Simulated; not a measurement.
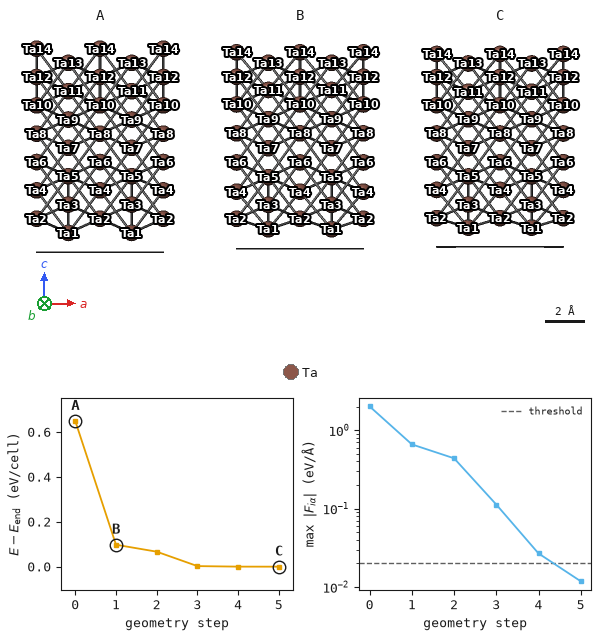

Frames of a relaxation of a slab of composition Ta (cut from the Im-3m phase), marked on the history of the run. Style: ball-and-stick. Shown: the 2 × 1 repeat of the cell, outlined in the plane, without the vacuum, along the b axis.

The slab is the (2 1 0) face of Ta.

Theory: DFT PBEsol, scalar-relativistic, plane waves, PAW. Set-up: plane-wave cutoff 420 eV; k-point mesh 11 × 5 × 1; occupations gaussian; smearing width 0.1 eV; no spin polarisation; dipole correction; atoms relaxed in a fixed cell; force threshold 0.02 eV/Å; at most 60 steps.

Question: Describe the path.

Answer: The largest moves relative to the structure's centre, 0.27 Å, are those of Ta1 and Ta14. Ta1 goes along the normal (+c). The cell stays as it was. Near-neighbour distances that change, for instance: Ta10–Ta14 3.280 → 3.022 Å, Ta11–Ta14 2.841 → 2.663 Å, Ta13–Ta14 2.841 → 2.737 Å, Ta10–Ta12 3.280 → 3.209 Å. Bond angles that change, for instance: Ta2–Ta1–Ta4 109.5° → 117.5°, Ta4–Ta1–Ta4 70.5° → 76.0°, Ta1–Ta2–Ta5 70.5° → 66.2°. After 5 geometry steps the energy has fallen by 0.649 eV per cell of the calculation. Largest force component: 2 eV/Å at the start, 0.012 eV/Å at the end. From step 0 to 1: Ta atoms move most (0.19 Å), energy −0.551 eV per cell of the calculation. From step 1 to 5: Ta atoms move most (0.10 Å), energy −97.8 meV per cell of the calculation.

```
step  E − E(0), meV/atom  largest force component, eV/Å
   0                0.00                         2.0094
   1              -39.37                         0.6598
   2              -41.58                         0.4384
   3              -46.17                         0.1127
   4              -46.34                         0.0268
   5              -46.35                         0.0118
```

Time and hardware: a run of the PBEsol relaxation behind this (14 atoms in its input) took 1.9 min (wall time) on 8 threads of Arm Neoverse V2, with a peak memory of 2.8 GiB. Launch command: `dft run input.yaml --threads 8 --pin off --max-ram 15360MiB --backend cpu --events-out ev --progress --plain --runs-dir out`. The host was shared with other jobs. The program was a development build.
